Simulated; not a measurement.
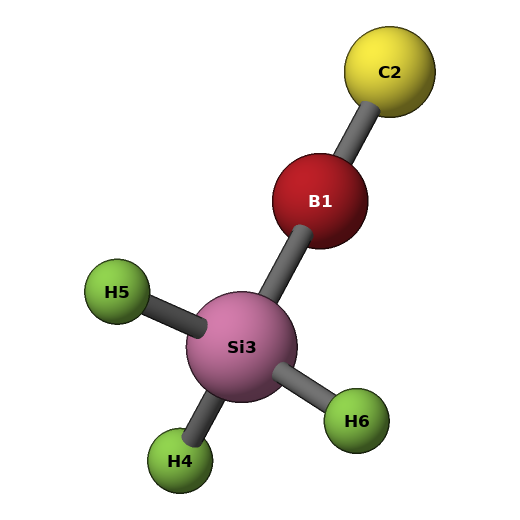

The questions are on Mulliken charges. Computed geometry: PBE-D4/def2-SVP optimisation. No frequency run is at hand to confirm it as a minimum. Properties computed with RKS PBE-D4/def2-SVP.

Question: Which atom carries the highest charge (most positive or least negative)?

Answer: Si3 (0.16 e).

Question: And the lowest?

Answer: B1 (−0.16 e).

Give the Mulliken charges atom by atom.

| atom | value (e) |
| --- | --- |
| B1 | −0.16 |
| C2 | 0.04 |
| Si3 | 0.16 |
| H4 | −0.02 |
| H5 | −0.02 |
| H6 | −0.02 |

Mulliken values depend strongly on the basis set and can even reverse the polarity of a bond.

Run time: the run behind this (6 atoms in its input) needed 16 s on 2 threads of Arm Neoverse V2. The host was shared, so the time is rough. The program was a development build.
